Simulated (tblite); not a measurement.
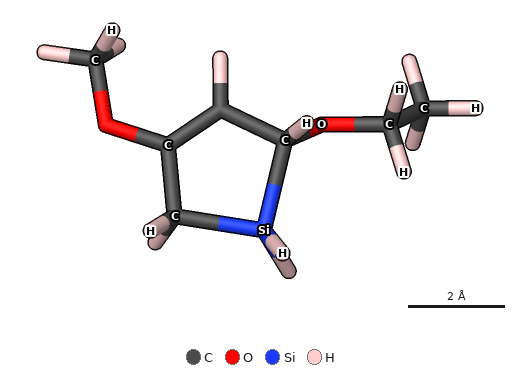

**Figure 1.** The input geometry (stick view, seen at a tilt). Bond lengths as drawn: C–C 1.34 to 1.52 Å, C–H 1.08 to 1.11 Å, C–O 1.38 to 1.44 Å, C–Si 1.91 to 1.96 Å and H–Si 1.49 to 1.50 Å.

# C₇H₁₄O₂Si: geometry relaxation

C₇H₁₄O₂Si, computed with GFN2-xTB geometry optimisation, gas phase (tblite 0.8.0).

It belongs to a series of runs on one base structure; here: H on C replaced by OC2H5.

**Input file**
```
{"job": {"kind": "relax", "xc": "GFN2-xTB", "basis": "xTB"}, "charge": 0, "multiplicity": 1}
C     -3.654300     1.196000    -0.066900
C     -2.669700     0.227200    -0.666200
O     -1.383700     0.462400    -0.056200
C     -0.381900    -0.427500    -0.534000
C      0.945500     0.283600    -0.376500
C      1.935000    -0.291600     0.322700
O      3.198100     0.206600     0.558100
C      3.504000     1.499300     0.048900
C      1.681600    -1.643800     0.959900
Si    -0.115900    -2.074200     0.491400
H     -3.350300     2.229500    -0.250800
H     -4.659900     1.047900    -0.497300
H     -3.733400     1.074800     1.029900
H     -2.593200     0.371000    -1.742400
H     -2.989600    -0.795700    -0.452100
H     -0.534700    -0.682000    -1.571100
H      1.042700     1.254100    -0.861800
H      4.522300     1.737000     0.333400
H      2.833400     2.256000     0.478800
H      3.449900     1.501700    -1.042800
H      1.777900    -1.576300     2.050800
H      2.367100    -2.389800     0.567800
H     -1.007300    -2.169000     1.681700
H     -0.195300    -3.277700    -0.397700
```

The first line tells a small driver script what to run in tblite; the rest is the geometry in Å.

Launched with:
```bash
OMP_NUM_THREADS=1 python <driver script> task.json out
```

**Log**
```
step      E/eV     max force
  0    -869.33688    1.394
  1    -869.42454    0.415
  2    -869.44456    0.295
  3    -869.45832    0.294
  4    -869.46901    0.280
  5    -869.47568    0.184
  6    -869.48095    0.196
  7    -869.48576    0.136
  8    -869.48925    0.111
  9    -869.49129    0.082
 10    -869.49251    0.074
 11    -869.49343    0.068
 12    -869.49429    0.064
 13    -869.49518    0.068
 14    -869.49616    0.075
 15    -869.49717    0.069
 16    -869.49804    0.073
 17    -869.49872    0.068
 18    -869.49932    0.060
 19    -869.50000    0.070
 20    -869.50075    0.063
 21    -869.50147    0.053
 22    -869.50212    0.049
 23    -869.50278    0.054
 24    -869.50350    0.064
 25    -869.50425    0.075
 26    -869.50493    0.062
 27    -869.50555    0.053
 28    -869.50618    0.056
 29    -869.50682    0.052
 30    -869.50740    0.059
 31    -869.50791    0.053
 32    -869.50846    0.065
 33    -869.50916    0.075
 34    -869.50999    0.065
 35    -869.51087    0.078
 36    -869.51166    0.071
 37    -869.51235    0.057
 38    -869.51299    0.058
 39    -869.51353    0.045
 40    -869.51398    0.040
 41    -869.51437    0.044
 42    -869.51473    0.041
 43    -869.51506    0.035
 44    -869.51537    0.036
 45    -869.51565    0.033
 46    -869.51594    0.036
 47    -869.51622    0.041
 48    -869.51652    0.052
 49    -869.51681    0.048
 50    -869.51708    0.030
 51    -869.51728    0.031
 52    -869.51742    0.028
 53    -869.51761    0.037
 54    -869.51783    0.030
 55    -869.51808    0.031
 56    -869.51831    0.039
 57    -869.51854    0.034
 58    -869.51883    0.044
 59    -869.51920    0.036
 60    -869.51949    0.033
 61    -869.51969    0.032
 62    -869.51984    0.030
 63    -869.52002    0.023
 64    -869.52018    0.024
 65    -869.52030    0.027
 66    -869.52039    0.028
 67    -869.52048    0.024
 68    -869.52060    0.022
 69    -869.52071    0.019
 70    -869.52078    0.018
 71    -869.52083    0.016
 72    -869.52087    0.014
 73    -869.52092    0.016
 74    -869.52098    0.014
 75    -869.52103    0.014
 76    -869.52107    0.014
 77    -869.52111    0.014
 78    -869.52115    0.012
 79    -869.52118    0.014
 80    -869.52121    0.013
 81    -869.52124    0.011
 82    -869.52127    0.011
 83    -869.52131    0.011
 84    -869.52134    0.011
 85    -869.52137    0.010
 86    -869.52140    0.010
```

**Trajectory as extended XYZ (Å, eV, eV/Å), 9 of the 87 frames kept, from step=0 to step=86**
```
24
Properties=species:S:1:pos:R:3:forces:R:3 step=0 energy=-869.33688
C    -3.6543    1.1960   -0.0669   -0.7970   0.5050   0.5090
C    -2.6697    0.2272   -0.6662    0.8510   0.1980   0.8750
O    -1.3837    0.4624   -0.0562   -0.9110  -0.4320  -0.6990
C    -0.3819   -0.4275   -0.5340    0.8450  -0.1650   1.0960
C     0.9455    0.2836   -0.3765    0.5150  -0.1030  -0.0340
C     1.9350   -0.2916    0.3227   -0.2400   0.1770  -0.0570
O     3.1981    0.2066    0.5581   -0.3160   0.1870  -0.1830
C     3.5040    1.4993    0.0489   -0.3320  -0.3420   0.1150
C     1.6816   -1.6438    0.9599   -0.4040   0.2830  -0.0290
Si   -0.1159   -2.0742    0.4914   -0.4480   0.1220  -0.0780
H    -3.3503    2.2295   -0.2508    0.0040  -0.1930  -0.0380
H    -4.6599    1.0479   -0.4973    0.4690   0.0190   0.1410
H    -3.7334    1.0748    1.0299    0.1340  -0.0750  -0.5860
H    -2.5932    0.3710   -1.7424    0.0440  -0.0200  -0.2960
H    -2.9896   -0.7957   -0.4521    0.0530  -0.2580  -0.0630
H    -0.5347   -0.6820   -1.5711   -0.2560   0.1800  -0.6700
H     1.0427    1.2541   -0.8618   -0.0580  -0.3050   0.2020
H     4.5223    1.7370    0.3334    0.1610  -0.1600   0.1890
H     2.8334    2.2560    0.4788    0.0230  -0.1270  -0.1770
H     3.4499    1.5017   -1.0428   -0.1570   0.0780  -0.0200
H     1.7779   -1.5763    2.0508    0.3370  -0.0350  -0.3060
H     2.3671   -2.3898    0.5678    0.2570   0.0920   0.2010
H    -1.0073   -2.1690    1.6817    0.2460  -0.0060  -0.4260
H    -0.1953   -3.2777   -0.3977   -0.0210   0.3790   0.3350
24
Properties=species:S:1:pos:R:3:forces:R:3 step=11 energy=-869.49343
C    -3.6527    1.2011   -0.0539    0.0260  -0.0320  -0.0150
C    -2.6512    0.2176   -0.6405    0.0240  -0.0380  -0.0130
O    -1.3954    0.4392   -0.0566    0.0350  -0.0030   0.0170
C    -0.3611   -0.4257   -0.5379   -0.0240   0.0010  -0.0130
C     0.9530    0.2844   -0.3917   -0.0140  -0.0100  -0.0030
C     1.9155   -0.2870    0.3258   -0.0150   0.0070   0.0140
O     3.1663    0.1986    0.5588    0.0330  -0.0240   0.0380
C     3.4805    1.4713    0.0520    0.0110   0.0000   0.0050
C     1.6722   -1.6291    0.9611   -0.0460   0.0040  -0.0240
Si   -0.1282   -2.0442    0.4876    0.0150   0.0160  -0.0350
H    -3.3362    2.2204   -0.2542    0.0330   0.0100  -0.0040
H    -4.6294    1.0385   -0.4994   -0.0360  -0.0070   0.0050
H    -3.7183    1.0657    1.0209   -0.0040  -0.0120   0.0310
H    -2.5873    0.3543   -1.7346    0.0090  -0.0150   0.0120
H    -2.9771   -0.8201   -0.4553    0.0000  -0.0110   0.0230
H    -0.5527   -0.6149   -1.6089    0.0090   0.0110   0.0400
H     1.0402    1.2528   -0.8561    0.0100   0.0010  -0.0080
H     4.5046    1.6685    0.3646    0.0030   0.0310  -0.0100
H     2.8147    2.2378    0.4608    0.0010  -0.0010   0.0170
H     3.4188    1.4955   -1.0408    0.0090  -0.0280  -0.0040
H     1.8432   -1.5579    2.0373   -0.0050   0.0150  -0.0610
H     2.4021   -2.3487    0.5848   -0.0420   0.0400   0.0100
H    -1.0176   -2.1582    1.6418   -0.0250   0.0610  -0.0180
H    -0.2155   -3.2402   -0.3584   -0.0070  -0.0150  -0.0030
24
Properties=species:S:1:pos:R:3:forces:R:3 step=22 energy=-869.50212
C    -3.6415    1.1826   -0.0456   -0.0020  -0.0200  -0.0010
C    -2.6432    0.1918   -0.6233    0.0290   0.0000  -0.0010
O    -1.3879    0.4312   -0.0468    0.0050   0.0390  -0.0150
C    -0.3518   -0.4136   -0.5544   -0.0020   0.0090  -0.0040
C     0.9598    0.2993   -0.4021    0.0030  -0.0190  -0.0060
C     1.9122   -0.2765    0.3260   -0.0040   0.0150   0.0120
O     3.1637    0.1984    0.5821   -0.0100   0.0020  -0.0100
C     3.4863    1.4640    0.0618   -0.0250  -0.0050  -0.0020
C     1.6547   -1.6204    0.9504    0.0010   0.0280  -0.0100
Si   -0.1406   -2.0286    0.4668    0.0010  -0.0060   0.0120
H    -3.3106    2.1977   -0.2525   -0.0030  -0.0300   0.0280
H    -4.6207    1.0296   -0.4913    0.0010  -0.0130   0.0140
H    -3.7086    1.0496    1.0308   -0.0080   0.0200  -0.0130
H    -2.5772    0.3140   -1.7175   -0.0240   0.0030  -0.0370
H    -2.9596   -0.8471   -0.4279   -0.0140   0.0010   0.0440
H    -0.5526   -0.5861   -1.6233    0.0170   0.0100  -0.0450
H     1.0469    1.2666   -0.8708    0.0240  -0.0270   0.0260
H     4.5101    1.6721    0.3700   -0.0260  -0.0130  -0.0050
H     2.8150    2.2313    0.4592    0.0190   0.0350   0.0150
H     3.4188    1.4675   -1.0308    0.0440   0.0080  -0.0120
H     1.8222   -1.5503    2.0257    0.0100  -0.0280  -0.0200
H     2.3826   -2.3371    0.5680   -0.0090  -0.0020   0.0360
H    -1.0579   -2.0735    1.6033   -0.0120   0.0060   0.0050
H    -0.2321   -3.2429   -0.3504   -0.0130  -0.0150  -0.0100
24
Properties=species:S:1:pos:R:3:forces:R:3 step=32 energy=-869.50846
C    -3.6372    1.1622   -0.0306   -0.0020  -0.0200  -0.0020
C    -2.6389    0.1722   -0.6103   -0.0100   0.0040  -0.0030
O    -1.3709    0.4556   -0.0869   -0.0100   0.0140  -0.0190
C    -0.3423   -0.3985   -0.5914    0.0230   0.0040   0.0080
C     0.9706    0.3018   -0.4138    0.0210   0.0130  -0.0150
C     1.9075   -0.2747    0.3324    0.0240   0.0420  -0.0010
O     3.1539    0.2094    0.6009    0.0130   0.0020  -0.0100
C     3.4938    1.4674    0.0676   -0.0090  -0.0180   0.0160
C     1.6356   -1.6205    0.9485    0.0230   0.0470  -0.0200
Si   -0.1609   -2.0090    0.4444    0.0110  -0.0020   0.0240
H    -3.3001    2.1756   -0.2379   -0.0500  -0.0370   0.0180
H    -4.6162    1.0044   -0.4763    0.0170   0.0260   0.0190
H    -3.7070    1.0315    1.0465    0.0110   0.0190  -0.0300
H    -2.6120    0.2591   -1.7106   -0.0300  -0.0090  -0.0040
H    -2.9314   -0.8641   -0.3668    0.0170   0.0030   0.0100
H    -0.5298   -0.5576   -1.6660   -0.0040  -0.0140  -0.0050
H     1.0781    1.2712   -0.8716   -0.0070  -0.0010  -0.0150
H     4.5168    1.6651    0.3867   -0.0250  -0.0180   0.0000
H     2.8334    2.2535    0.4492    0.0050  -0.0270   0.0060
H     3.4465    1.4654   -1.0274    0.0070  -0.0330   0.0380
H     1.7991   -1.5653    2.0252   -0.0170   0.0090  -0.0110
H     2.3607   -2.3417    0.5695   -0.0110  -0.0080  -0.0020
H    -1.0968   -1.9994    1.5686    0.0130  -0.0200  -0.0020
H    -0.2643   -3.2438   -0.3424   -0.0110   0.0230  -0.0020
24
Properties=species:S:1:pos:R:3:forces:R:3 step=43 energy=-869.51506
C    -3.6427    1.1388   -0.0141    0.0180  -0.0210  -0.0060
C    -2.6408    0.1572   -0.6055   -0.0090  -0.0030  -0.0090
O    -1.3576    0.5054   -0.1609   -0.0120  -0.0200  -0.0180
C    -0.3301   -0.3722   -0.6264   -0.0110  -0.0160   0.0020
C     0.9881    0.3183   -0.4380   -0.0050  -0.0080   0.0050
C     1.9080   -0.2629    0.3261    0.0020   0.0070   0.0120
O     3.1524    0.2055    0.6232    0.0160   0.0010  -0.0140
C     3.5115    1.4550    0.0879    0.0060   0.0050  -0.0010
C     1.6185   -1.6044    0.9402   -0.0050  -0.0010   0.0080
Si   -0.1782   -1.9745    0.4324   -0.0170  -0.0030  -0.0080
H    -3.3205    2.1553   -0.2269   -0.0230  -0.0230  -0.0140
H    -4.6273    0.9744   -0.4443    0.0190  -0.0030   0.0180
H    -3.6957    1.0145    1.0641    0.0090   0.0030  -0.0110
H    -2.6779    0.1924   -1.7093    0.0090   0.0070   0.0270
H    -2.8821   -0.8771   -0.3014    0.0140   0.0280  -0.0030
H    -0.4987   -0.5572   -1.7018   -0.0200   0.0160   0.0210
H     1.1058    1.2840   -0.9011    0.0060  -0.0060  -0.0030
H     4.5297    1.6512    0.4206   -0.0070  -0.0190   0.0100
H     2.8478    2.2457    0.4530    0.0090  -0.0020  -0.0160
H     3.4810    1.4356   -1.0067    0.0100   0.0240   0.0120
H     1.7754   -1.5511    2.0173   -0.0050   0.0160   0.0130
H     2.3378   -2.3348    0.5679   -0.0130  -0.0020  -0.0150
H    -1.1123   -1.9680    1.5577    0.0060   0.0130   0.0100
H    -0.3041   -3.2111   -0.3467    0.0000   0.0090  -0.0190
24
Properties=species:S:1:pos:R:3:forces:R:3 step=54 energy=-869.51783
C    -3.6449    1.1219   -0.0081    0.0050  -0.0120   0.0040
C    -2.6390    0.1501   -0.6030    0.0220  -0.0090  -0.0090
O    -1.3563    0.5242   -0.1796   -0.0110  -0.0220  -0.0180
C    -0.3319   -0.3601   -0.6353    0.0040   0.0130  -0.0030
C     0.9903    0.3231   -0.4511    0.0050   0.0040   0.0110
C     1.9039   -0.2584    0.3200    0.0010  -0.0180   0.0000
O     3.1525    0.1980    0.6157    0.0090  -0.0170   0.0070
C     3.5260    1.4489    0.0956    0.0090   0.0020   0.0050
C     1.6031   -1.5941    0.9416   -0.0020  -0.0160  -0.0040
Si   -0.1928   -1.9580    0.4292    0.0100   0.0140  -0.0060
H    -3.3457    2.1393   -0.2448   -0.0180   0.0010  -0.0150
H    -4.6351    0.9335   -0.4126   -0.0110  -0.0090   0.0130
H    -3.6679    1.0134    1.0721   -0.0110   0.0100   0.0180
H    -2.6908    0.1706   -1.7058    0.0050   0.0090   0.0040
H    -2.8550   -0.8851   -0.2835   -0.0100   0.0260  -0.0020
H    -0.5020   -0.5512   -1.7091   -0.0070   0.0100  -0.0010
H     1.1183    1.2832   -0.9230    0.0030  -0.0030  -0.0030
H     4.5376    1.6323    0.4519    0.0260   0.0120   0.0080
H     2.8613    2.2408    0.4534   -0.0130   0.0150   0.0020
H     3.5190    1.4424   -0.9987    0.0000  -0.0020  -0.0150
H     1.7604   -1.5379    2.0190   -0.0010   0.0090  -0.0130
H     2.3135   -2.3324    0.5683    0.0140   0.0010   0.0070
H    -1.1134   -1.9435    1.5648   -0.0190  -0.0060  -0.0030
H    -0.3227   -3.1813   -0.3696   -0.0090  -0.0120   0.0140
24
Properties=species:S:1:pos:R:3:forces:R:3 step=64 energy=-869.52018
C    -3.6558    1.1061   -0.0009    0.0040  -0.0030   0.0010
C    -2.6382    0.1496   -0.6012    0.0170   0.0010  -0.0020
O    -1.3560    0.5369   -0.1869   -0.0060  -0.0090  -0.0040
C    -0.3306   -0.3467   -0.6436    0.0150   0.0180  -0.0040
C     0.9980    0.3274   -0.4625    0.0020   0.0120   0.0120
C     1.9104   -0.2600    0.3063   -0.0170  -0.0110   0.0060
O     3.1628    0.1867    0.6043   -0.0160  -0.0170   0.0000
C     3.5464    1.4433    0.1044   -0.0040  -0.0070   0.0010
C     1.5968   -1.5895    0.9367   -0.0110  -0.0030   0.0050
Si   -0.2019   -1.9439    0.4229    0.0180   0.0030  -0.0010
H    -3.4052    2.1251   -0.2823   -0.0140   0.0060  -0.0010
H    -4.6528    0.8677   -0.3605   -0.0010  -0.0060  -0.0020
H    -3.6379    1.0328    1.0826    0.0060   0.0070   0.0060
H    -2.6959    0.1692   -1.7037   -0.0080   0.0030   0.0040
H    -2.8429   -0.8870   -0.2796    0.0080   0.0150  -0.0020
H    -0.5044   -0.5337   -1.7173    0.0060  -0.0100  -0.0070
H     1.1374    1.2825   -0.9418   -0.0050   0.0020   0.0030
H     4.5505    1.6238    0.4843    0.0140   0.0030   0.0000
H     2.8746    2.2323    0.4556   -0.0150   0.0050   0.0030
H     3.5631    1.4480   -0.9898   -0.0040  -0.0030  -0.0170
H     1.7448   -1.5178    2.0146    0.0020  -0.0110  -0.0060
H     2.3071   -2.3366    0.5803   -0.0080   0.0130   0.0030
H    -1.1291   -1.9270    1.5542    0.0030   0.0090   0.0010
H    -0.3528   -3.1693   -0.3685    0.0140  -0.0160   0.0000
24
Properties=species:S:1:pos:R:3:forces:R:3 step=75 energy=-869.52103
C    -3.6587    1.1018    0.0030    0.0000  -0.0060  -0.0040
C    -2.6360    0.1535   -0.6026    0.0060   0.0040  -0.0020
O    -1.3532    0.5455   -0.1968    0.0070  -0.0030   0.0120
C    -0.3283   -0.3405   -0.6495    0.0060  -0.0010  -0.0020
C     1.0003    0.3312   -0.4624    0.0000   0.0030   0.0040
C     1.9092   -0.2598    0.3076   -0.0020  -0.0070  -0.0030
O     3.1640    0.1804    0.6035   -0.0070   0.0010   0.0050
C     3.5495    1.4376    0.1061   -0.0040  -0.0010   0.0030
C     1.5923   -1.5882    0.9369   -0.0030  -0.0050   0.0000
Si   -0.2037   -1.9393    0.4170   -0.0050  -0.0010   0.0050
H    -3.4383    2.1223   -0.2982    0.0020  -0.0030  -0.0030
H    -4.6563    0.8355   -0.3346   -0.0100   0.0010   0.0010
H    -3.6205    1.0462    1.0873    0.0130   0.0000  -0.0010
H    -2.7005    0.1724   -1.7045   -0.0130  -0.0020   0.0000
H    -2.8331   -0.8836   -0.2785    0.0020   0.0060  -0.0060
H    -0.4974   -0.5290   -1.7240    0.0020   0.0000  -0.0020
H     1.1412    1.2864   -0.9409    0.0040   0.0010   0.0030
H     4.5518    1.6184    0.4916   -0.0010   0.0060  -0.0080
H     2.8733    2.2242    0.4552    0.0040   0.0060  -0.0040
H     3.5712    1.4432   -0.9887   -0.0040  -0.0030   0.0050
H     1.7375   -1.5197    2.0152    0.0030   0.0010  -0.0010
H     2.3029   -2.3349    0.5815    0.0010  -0.0010  -0.0020
H    -1.1318   -1.9111    1.5473   -0.0040  -0.0020   0.0020
H    -0.3470   -3.1729   -0.3640    0.0010   0.0070  -0.0020
24
Properties=species:S:1:pos:R:3:forces:R:3 step=86 energy=-869.52140
C    -3.6569    1.1008    0.0035   -0.0030  -0.0010  -0.0010
C    -2.6351    0.1549   -0.6070    0.0020   0.0050   0.0000
O    -1.3526    0.5470   -0.2002    0.0060  -0.0020   0.0000
C    -0.3266   -0.3394   -0.6497   -0.0030  -0.0080   0.0000
C     1.0009    0.3322   -0.4577   -0.0010  -0.0020  -0.0030
C     1.9084   -0.2608    0.3123    0.0030   0.0060   0.0040
O     3.1606    0.1836    0.6130    0.0070   0.0010   0.0040
C     3.5460    1.4370    0.1059   -0.0010  -0.0020   0.0000
C     1.5915   -1.5909    0.9378    0.0010   0.0030   0.0040
Si   -0.2052   -1.9379    0.4185   -0.0050   0.0020  -0.0070
H    -3.4483    2.1205   -0.3089    0.0070  -0.0050   0.0030
H    -4.6572    0.8256   -0.3188   -0.0060  -0.0030   0.0060
H    -3.6016    1.0531    1.0875    0.0000   0.0040  -0.0030
H    -2.7032    0.1776   -1.7086    0.0020  -0.0070  -0.0010
H    -2.8304   -0.8834   -0.2856    0.0000   0.0070  -0.0050
H    -0.4926   -0.5282   -1.7247    0.0030   0.0000   0.0030
H     1.1442    1.2888   -0.9323   -0.0070   0.0030  -0.0010
H     4.5508    1.6201    0.4841   -0.0060  -0.0030  -0.0050
H     2.8732    2.2279    0.4524    0.0050  -0.0010  -0.0030
H     3.5614    1.4336   -0.9890    0.0010   0.0050   0.0040
H     1.7402   -1.5249    2.0154   -0.0020  -0.0030   0.0090
H     2.2999   -2.3381    0.5790    0.0020   0.0030  -0.0050
H    -1.1362   -1.9093    1.5467    0.0030  -0.0030  -0.0030
H    -0.3430   -3.1699   -0.3659   -0.0080   0.0020   0.0020
```

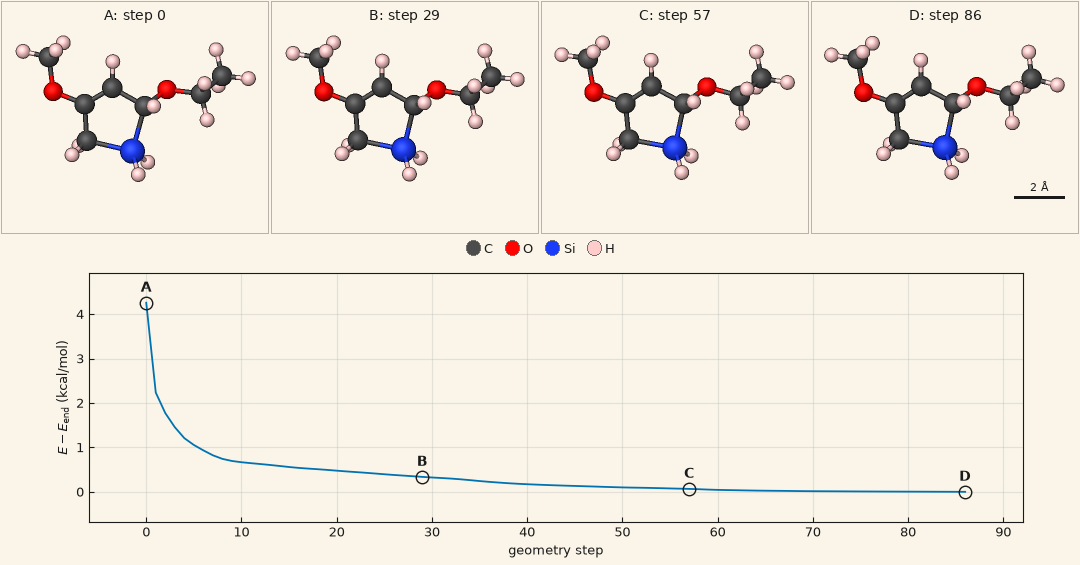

**Figure 2.** Frames of the relaxation (ball-and-stick view, seen at a tilt) above the curves, on which the letters mark them (steps are counted from 0).

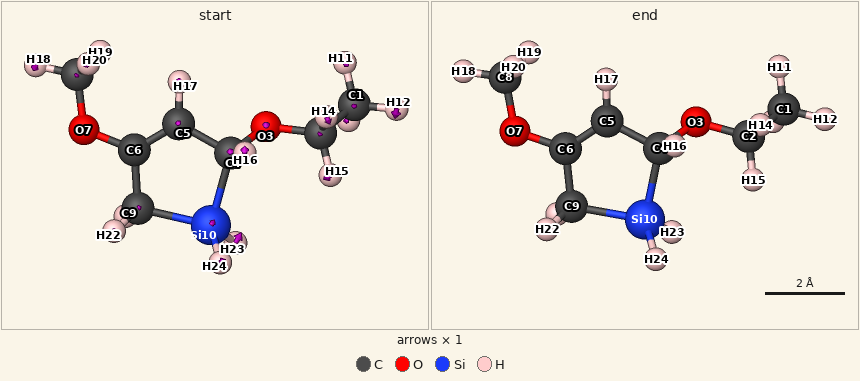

**Figure 3.** Before (left) and after (right) the relaxation, at one scale (ball-and-stick view, seen at a tilt). The pink arrows give the displacements, at true length. The largest move after the best rigid fit is that of H23, 0.32 Å. Largest moves by element: H 0.32 Å, Si 0.18 Å, O 0.17 Å, C 0.16 Å. Among the contacts that change: C2–O3 1.443 → 1.401 Å, C4–Si10 1.958 → 1.926 Å, Si10–H24 1.498 → 1.467 Å, Si10–H23 1.490 → 1.463 Å. Among the angles that change: Si10–C4–H16 108.9° → 114.0°, Si10–C9–H21 109.9° → 114.2°, H21–C9–H22 110.2° → 106.2°. After 86 geometry steps the energy has fallen by 4.26 kcal/mol. Largest force component: 1.1 eV/Å at the start, 0.009 eV/Å at the end. (Atoms are counted from 1 in the order of the input.)

**Key numbers**

- outcome: converged
- total energy: −869.5214 eV
- hardware: 1 CPU thread, shared host
- wall time: 1.4 s
- peak memory: 0.18 GiB

Hardware: one thread of Arm Neoverse N1. The machine was shared with other jobs.
